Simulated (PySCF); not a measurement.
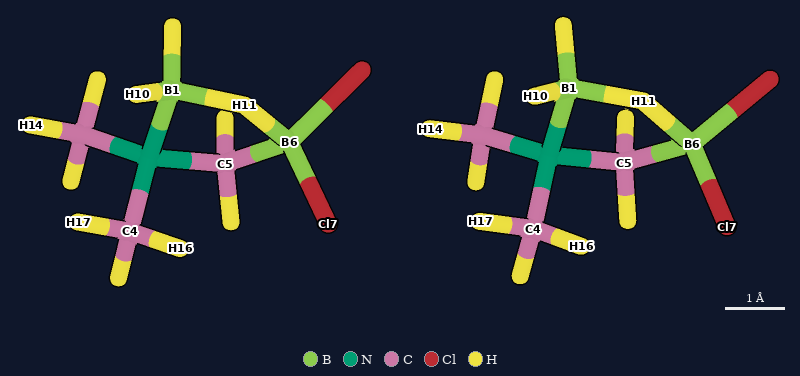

Two geometries of C₃H₁₁B₂Cl₂N, drawn at one scale. One is the start of a relaxation, the other its converged end. Style: stick. Shown at a tilt.

All numbers below come from PySCF, PBE0-D3(BJ)/def2-SVP geometry optimisation, gas phase. 

Which geometry has the lower energy?

The left one is the relaxed one. The start comes from GFN2-xTB. Its atoms were then displaced at random by about 0.01 Å. A Cl atom moves most after the best rigid fit: 0.22 Å. Largest moves by element: Cl 0.22 Å, H 0.20 Å, C 0.07 Å, B 0.06 Å, N 0.04 Å. Some distances before and after: B–H 1.159 → 1.210 Å, B–C 1.645 → 1.614 Å, C–H 1.071 → 1.098 Å, C–N 1.450 → 1.477 Å. Among the angles between lasting bonds that change: B–H–B 124.5° → 115.0°, C–B–H 95.9° → 102.7°, Cl–B–H 105.8° → 99.7°. The energy falls by 18.7 kJ/mol in 12 geometry steps. Cost: 9 min on 1 thread of Intel(R) Xeon(R) Processor @ 2.50GHz (shared host).
